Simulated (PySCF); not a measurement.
**Excited-state calculation, with input and output: C2H12FNSi3**

- system: C2H12FNSi3, SMILES CN[SiH2][C@@H]([SiH3])[SiH2]F
- method: TDA mPW1PW91/STO-3G, vertical, gas phase, core orbitals frozen in the response (PySCF 2.14.0)

Some settings of this run were made unusual or wrong on purpose. The geometry comes from this level: GFN2-xTB, altered.

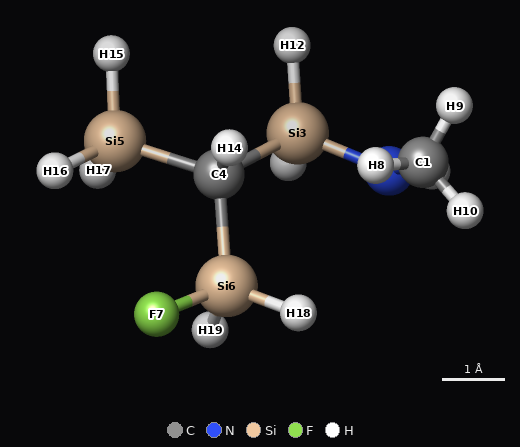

**Figure 1.** The input geometry (ball-and-stick view, seen at an oblique angle; atoms are numbered from 1 in the order of the input). Bond lengths as drawn: C–H 1.05 to 1.06 Å, C–N 1.40 Å, C–Si 1.83 to 1.85 Å, F–Si 1.57 Å, H–N 0.98 Å, H–Si 1.41 to 1.43 Å and N–Si 1.67 Å.

The input:
```
{"job": {"kind": "uv", "xc": "mPW1PW91", "basis": "STO-3G", "nstates": 25, "ntriplets": 2, "tda": true, "scf": {"max_cycle": 73}}, "charge": 0, "multiplicity": 1}
C      2.150028    -1.384811     0.726550
N      1.627443    -0.962014    -0.502505
Si     0.821283     0.482014    -0.731868
C     -0.603263     0.552224     0.437715
Si    -1.615915     2.071271     0.163128
Si    -1.611225    -0.978169     0.393941
F     -2.795749    -0.805929     1.411762
H      1.505489    -1.072472     1.500531
H      3.117398    -0.987083     0.916828
H      2.213485    -2.442061     0.749599
H      2.180111    -1.277652    -1.245246
H      1.619241     1.654927    -0.532238
H      0.409065     0.405743    -2.088854
H     -0.205820     0.638928     1.418258
H     -0.796786     3.221422     0.342962
H     -2.687611     2.139941     1.091772
H     -2.128240     2.070708    -1.162539
H     -0.951246    -2.127443     0.886151
H     -2.257195    -1.190571    -0.843766
```

The first line tells a small driver script what to run in PySCF; the rest is the geometry in Å.

Launch command:
```bash
OMP_NUM_THREADS=1 python <driver script> task.json out
```

The program's output:
```
final grid: 145256 points
cycle   1  E = -1093.2006670325  dE =  5.646e-01  |g| = 6.163e-01  |ddm| = 5.066e+00
cycle   2  E = -1093.2319630172  dE = -3.130e-02  |g| = 5.796e-01  |ddm| = 1.887e+00
cycle   3  E = -1093.3408325761  dE = -1.089e-01  |g| = 2.402e-02  |ddm| = 9.060e-01
cycle   4  E = -1093.3409885143  dE = -1.559e-04  |g| = 1.403e-02  |ddm| = 6.015e-02
cycle   5  E = -1093.3410473416  dE = -5.883e-05  |g| = 2.980e-03  |ddm| = 2.344e-02
cycle   6  E = -1093.3410503401  dE = -2.999e-06  |g| = 4.419e-04  |ddm| = 5.462e-03
cycle   7  E = -1093.3410504080  dE = -6.784e-08  |g| = 1.197e-04  |ddm| = 8.893e-04
cycle   8  E = -1093.3410504128  dE = -4.806e-09  |g| = 1.572e-05  |ddm| = 2.082e-04
cycle   9  E = -1093.3410504129  dE = -9.504e-11  |g| = 3.960e-06  |ddm| = 3.086e-05
converged SCF energy = -1093.3410504129

Static polarisability (au): isotropic 43.889, principal 38.061 43.767 49.841

Singlet excitations
state   eV       nm        f      main configurations
  1  10.3991    119.2   0.00160   H->L 0.87, H->L+1 0.09
  2  10.5606    117.4   0.01098   H->L+1 0.85, H->L 0.10
  3  10.9105    113.6   0.00302   H-2->L 0.65, H-2->L+1 0.20
  4  10.9214    113.5   0.01409   H-1->L 0.66, H-1->L+1 0.17
  5  11.0689    112.0   0.04961   H->L+2 0.88
  6  11.8094    105.0   0.04512   H-1->L+1 0.38, H-2->L+1 0.26, H-2->L 0.14
  7  11.8142    104.9   0.03525   H-1->L+1 0.30, H-2->L+1 0.25, H-2->L 0.18
  8  12.0408    103.0   0.01878   H->L+4 0.55, H->L+3 0.29
  9  12.3669    100.3   0.05726   H-1->L+2 0.80, H-1->L+1 0.10
 10  12.4249     99.8   0.00424   H-2->L+2 0.68, H-2->L+1 0.27
 11  12.4668     99.5   0.12012   H->L+3 0.59, H->L+4 0.31
 12  12.6784     97.8   0.01017   H->L+5 0.89
 13  12.9998     95.4   0.00463   H->L+6 0.89
 14  13.3007     93.2   0.00084   H->L+7 0.82
 15  13.4063     92.5   0.10136   H-3->L 0.79, H-3->L+1 0.08
 16  13.4475     92.2   0.00205   H-1->L+5 0.28, H-1->L+3 0.27, H-1->L+6 0.19
 17  13.5143     91.7   0.00351   H-1->L+4 0.48, H-1->L+5 0.26
 18  13.6288     91.0   0.02927   H->L+8 0.59
 19  13.6565     90.8   0.02818   H-4->L 0.15, H-3->L+1 0.15, H-2->L+3 0.13
 20  13.6705     90.7   0.00680   H-2->L+4 0.36, H-2->L+3 0.21, H-1->L+4 0.10
 21  13.7408     90.2   0.14855   H-2->L+5 0.28, H-3->L+1 0.20, H->L+8 0.09
 22  13.8570     89.5   0.04173   H-1->L+6 0.26, H-1->L+5 0.23, H-4->L 0.19
 23  13.8910     89.3   0.00928   H-1->L+3 0.44, H-1->L+4 0.16, H-1->L+6 0.12
 24  13.9496     88.9   0.00413   H-2->L+6 0.53, H-2->L+5 0.16
 25  13.9994     88.6   0.04759   H-2->L+3 0.36, H-2->L+4 0.27, H->L+9 0.09

Triplet excitations (Tamm-Dancoff, eV): 9.4140 10.0080
```

What the run reported:

| quantity | value |
| --- | --- |
| outcome | converged |
| total energy | −1093.341050 hartree |
| HOMO | −3.64 eV |
| LUMO | 7.92 eV |
| dipole moment | 1.69 D |
| mean polarisability | 43.89 a.u. |
| lowest singlet excitation | 10.40 eV |
| hardware | 1 CPU thread, shared host |
| wall time | 25 s |
| peak memory | 1.1 GiB |

Some settings of this run were drawn to be unusual or wrong. It converged; results that depend on the unusual settings are not reference values.
